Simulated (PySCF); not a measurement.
Spin–spin coupling calculation, with input and output: Si$_{3}$H$_{8}$O

- system: Si$_{3}$H$_{8}$O, SMILES O[SiH2][SiH2][SiH3]
- method: LDA/6-31++G** indirect spin-spin coupling, non-relativistic, IEF-PCM chloroform (PySCF 2.14.0)

The geometry comes from this level: GFN2-xTB. It belongs to a series of runs on one base structure; here: solvent chloroform; LDA/6-31++G**; grid level 3; damp 0.2. Figures and captions count atoms from 1; the log counts them from 0 in places.

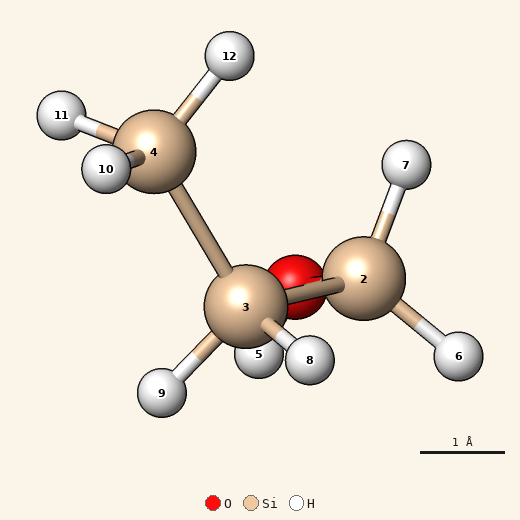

Figure 1. The structure as given in the input (ball-and-stick view, seen at an oblique angle; atoms are numbered from 1 in the order of the input). Bond lengths as drawn: H–O 0.95 Å, H–Si 1.46 to 1.48 Å, O–Si 1.63 Å and Si–Si 2.31 Å.

### Key numbers

```csv
quantity,value
outcome,converged
total energy,−944.401889 hartree
HOMO,−6.65 eV
LUMO,−1.56 eV
dipole moment,1.73 D
hardware,"1 CPU thread, shared host"
wall time,11 s
peak memory,0.5 GiB
```

### Notes

Settings chosen away from the usual ones: solvent chloroform; LDA/6-31++G**; grid level 3; damp 0.2.

### Input file
```
{"job": {"kind": "j", "xc": "LDA", "basis": "6-31++G**", "solvent": "chloroform", "grid": 3, "scf": {"damp": 0.2}}, "charge": 0, "multiplicity": 1}
O      2.505089     0.794436     0.424843
Si     1.525800    -0.449637     0.822034
Si    -0.236006    -0.617309    -0.666602
Si    -2.123885     0.640136    -0.210425
H      2.982917     0.825318    -0.398059
H      2.343359    -1.667461     0.925069
H      1.137359    -0.033647     2.166692
H     -0.613914    -2.036425    -0.790742
H      0.223923    -0.292972    -2.035567
H     -3.307903     0.218474    -0.964278
H     -1.942026     2.064743    -0.505311
H     -2.493514     0.553658     1.206319
```

The first line tells a small driver script what to run in PySCF; the rest is the geometry in Å.

Command:
```bash
OMP_NUM_THREADS=1 python <driver script> task.json out
```

### Log
```
damping 0.20 in the first 6 cycles
final grid: 150088 points
cycle   1  E = -944.2865335000  dE =  1.053e-01  |g| = 7.671e-01  |ddm| = 3.282e+00
cycle   2  E = -944.0835643657  dE =  2.030e-01  |g| = 1.269e+00  |ddm| = 1.695e+00
cycle   3  E = -943.8487854610  dE =  2.348e-01  |g| = 1.700e+00  |ddm| = 2.154e+00
cycle   4  E = -941.7625295563  dE =  2.086e+00  |g| = 3.086e+00  |ddm| = 9.451e+00
cycle   5  E = -939.1301188172  dE =  2.632e+00  |g| = 4.103e+00  |ddm| = 1.054e+01
cycle   6  E = -921.1391606068  dE =  1.799e+01  |g| = 4.005e+00  |ddm| = 2.108e+01
cycle   7  E = -863.0097698357  dE =  5.813e+01  |g| = 1.228e+01  |ddm| = 2.391e+01
cycle   8  E = -897.7597079277  dE = -3.475e+01  |g| = 9.722e+00  |ddm| = 2.215e+01
cycle   9  E = -901.5804260603  dE = -3.821e+00  |g| = 9.449e+00  |ddm| = 9.720e+00
cycle  10  E = -901.2701040939  dE =  3.103e-01  |g| = 9.499e+00  |ddm| = 7.606e-01
cycle  11  E = -902.7301008753  dE = -1.460e+00  |g| = 9.381e+00  |ddm| = 4.231e+00
cycle  12  E = -915.4269307435  dE = -1.270e+01  |g| = 7.847e+00  |ddm| = 1.878e+01
cycle  13  E = -918.0524017726  dE = -2.625e+00  |g| = 7.655e+00  |ddm| = 5.992e+00
cycle  14  E = -921.8749203496  dE = -3.823e+00  |g| = 6.968e+00  |ddm| = 1.204e+01
cycle  15  E = -900.9913089962  dE =  2.088e+01  |g| = 5.984e+00  |ddm| = 3.775e+01
cycle  16  E = -931.8443458961  dE = -3.085e+01  |g| = 4.105e+00  |ddm| = 3.092e+01
cycle  17  E = -942.4077675058  dE = -1.056e+01  |g| = 1.864e+00  |ddm| = 2.236e+01
cycle  18  E = -940.9890030995  dE =  1.419e+00  |g| = 2.687e+00  |ddm| = 1.586e+01
cycle  19  E = -944.3445876001  dE = -3.356e+00  |g| = 4.309e-01  |ddm| = 1.130e+01
cycle  20  E = -944.3732664631  dE = -2.868e-02  |g| = 3.366e-01  |ddm| = 1.062e+00
cycle  21  E = -944.3966369193  dE = -2.337e-02  |g| = 1.462e-01  |ddm| = 4.952e-01
cycle  22  E = -944.4012043370  dE = -4.567e-03  |g| = 4.827e-02  |ddm| = 1.802e-01
cycle  23  E = -944.4018257304  dE = -6.214e-04  |g| = 1.446e-02  |ddm| = 8.831e-02
cycle  24  E = -944.4018847530  dE = -5.902e-05  |g| = 2.988e-03  |ddm| = 2.845e-02
cycle  25  E = -944.4018884996  dE = -3.747e-06  |g| = 5.485e-04  |ddm| = 7.359e-03
cycle  26  E = -944.4018886363  dE = -1.367e-07  |g| = 8.730e-05  |ddm| = 1.841e-03
cycle  27  E = -944.4018886395  dE = -3.196e-09  |g| = 1.756e-05  |ddm| = 2.674e-04
cycle  28  E = -944.4018886397  dE = -1.248e-10  |g| = 4.574e-06  |ddm| = 4.885e-05
converged SCF energy = -944.4018886397

Indirect spin-spin couplings (Hz)
  i      j    bonds     total        FC       PSO       DSO        SD
  0 O    1 Si   1    -16.854   -12.615    -4.726     0.038     0.448
  0 O    2 Si   2      0.592     0.560    -0.198    -0.012     0.243
  0 O    3 Si   3     -0.004     0.023     0.012    -0.010    -0.030
  0 O    4 H    1    -97.740   -87.355    -9.941    -0.444         -
  0 O    5 H    2     -1.858    -1.923    -0.133     0.198         -
  0 O    6 H    2    -11.943   -11.892    -0.138     0.086         -
  0 O    7 H    3     -1.484    -1.671    -0.017     0.204         -
  0 O    8 H    3     -0.750    -0.696    -0.053    -0.001         -
  1 Si   2 Si   1     46.544    45.776    -1.368     0.046     2.090
  1 Si   3 Si   2      2.346     2.552    -0.067    -0.007    -0.131
  1 Si   4 H    2     -1.483    -2.328     0.483     0.619    -0.256
  1 Si   5 H    1   -155.832  -156.053     1.097    -0.315    -0.561
  1 Si   6 H    1   -164.214  -164.514     1.243    -0.331    -0.612
  1 Si   7 H    2     -5.166    -5.111    -0.065     0.077    -0.067
  1 Si   8 H    2     -0.892    -0.918    -0.014     0.101    -0.060
  1 Si   9 H    3     -8.525    -8.638    -0.063     0.194    -0.019
  1 Si  10 H    3      0.673     0.590    -0.001     0.057     0.027
  1 Si  11 H    3     -0.585    -0.584    -0.006    -0.019     0.025
  2 Si   3 Si   1     40.468    39.935    -1.707     0.032     2.207
  2 Si   4 H    3      0.535     0.586    -0.158     0.080     0.028
  2 Si   5 H    2    -15.680   -15.811     0.011     0.145    -0.025
  2 Si   6 H    2    -12.060   -12.108    -0.039     0.142    -0.054
  2 Si   7 H    1   -131.262  -130.844     0.367    -0.258    -0.527
  2 Si   8 H    1   -135.605  -135.213     0.381    -0.265    -0.508
  2 Si   9 H    2     -2.846    -2.964    -0.004     0.153    -0.032
  2 Si  10 H    2     -4.380    -4.434    -0.032     0.140    -0.053
  2 Si  11 H    2     -4.983    -5.008    -0.044     0.128    -0.059
  3 Si   5 H    3     -8.046    -8.168    -0.070     0.201    -0.010
  3 Si   6 H    3     -0.609    -0.594    -0.028    -0.017     0.030
  3 Si   7 H    2     -1.624    -1.681    -0.023     0.131    -0.052
  3 Si   8 H    2     -2.054    -2.097    -0.023     0.120    -0.054
  3 Si   9 H    1   -147.630  -147.444     0.515    -0.158    -0.543
  3 Si  10 H    1   -145.632  -145.440     0.523    -0.165    -0.551
  3 Si  11 H    1   -142.360  -142.154     0.512    -0.169    -0.549
  4 H    5 H    3     -0.863    -0.301     0.752    -1.314         -
  4 H    6 H    3      7.393     9.113     2.178    -3.898         -
  4 H    7 H    4     -1.135    -0.391     0.382    -1.126         -
  4 H    8 H    4      0.446    -0.013    -0.340     0.799         -
  4 H    9 H    5     -0.577    -0.023     0.319    -0.872         -
  4 H   11 H    5     -0.487     0.000     0.464    -0.951         -
  5 H    6 H    2      3.697     5.067     0.470    -1.840         -
  5 H    7 H    3      0.022    -0.068     0.002     0.089         -
  5 H    8 H    3     -1.568    -0.975     0.247    -0.841         -
  5 H    9 H    4      2.686     3.367     0.281    -0.961         -
  5 H   10 H    4     -0.961    -0.215     0.313    -1.060         -
  5 H   11 H    4     -0.823    -0.319     0.204    -0.709         -
  6 H    7 H    3     -0.487     0.278     0.289    -1.054         -
  6 H    8 H    3      5.028     6.340     0.472    -1.784         -
  6 H    9 H    4     -1.050    -0.417     0.235    -0.868         -
  6 H   11 H    4      0.400    -0.136    -0.238     0.774         -
  7 H    8 H    2     -7.475    -6.717     0.478    -1.236         -
  7 H    9 H    3      1.821     1.883     0.073    -0.135         -
  7 H   10 H    3      9.202    10.570     0.461    -1.829         -
  7 H   11 H    3     -1.326    -0.849     0.210    -0.686         -
  8 H    9 H    3     -1.004    -0.621     0.175    -0.558         -
  8 H   10 H    3      1.003     1.110     0.080    -0.188         -
  8 H   11 H    3      8.931    10.318     0.464    -1.851         -
  9 H   10 H    2     -3.113    -1.858     0.596    -1.850         -
  9 H   11 H    2     -3.412    -2.163     0.591    -1.839         -
 10 H   11 H    2     -3.988    -2.730     0.583    -1.841         -
```

Hardware: one thread of Intel Xeon Platinum 8488C. The machine was shared with other jobs.
